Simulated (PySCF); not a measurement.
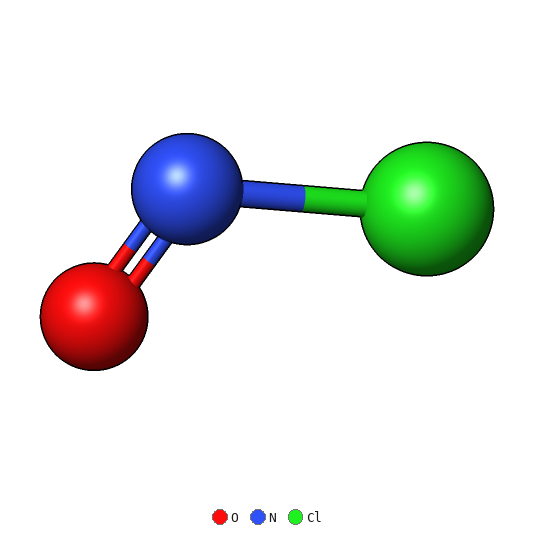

Computed geometry: GFN2-xTB optimisation. No frequency run is at hand to confirm it as a minimum. Level of theory: ωB97X-D/def2-SVPD, gas phase (PySCF 2.14.0). Excitations: vertical, linear response.

Computed properties:

The species is NClO (`O=NCl`).
- dipole moment: 0.45 D
- HOMO energy (Kohn–Sham orbital): −10.51 eV
- LUMO energy (Kohn–Sham orbital): −1.77 eV
- HOMO–LUMO gap: 8.74 eV
- mean static polarisability: 30.4 bohr³
- lowest vertical singlet excitation: 2.63 eV
- its oscillator strength: 0.000
- brightest of the 8 lowest singlets: 7.18 eV
- its oscillator strength: 0.38

Time and hardware: the TDDFT wB97X-D/def2-SVPD run behind this (3 atoms in its input) took 2.3 s on one thread (processor not recorded).
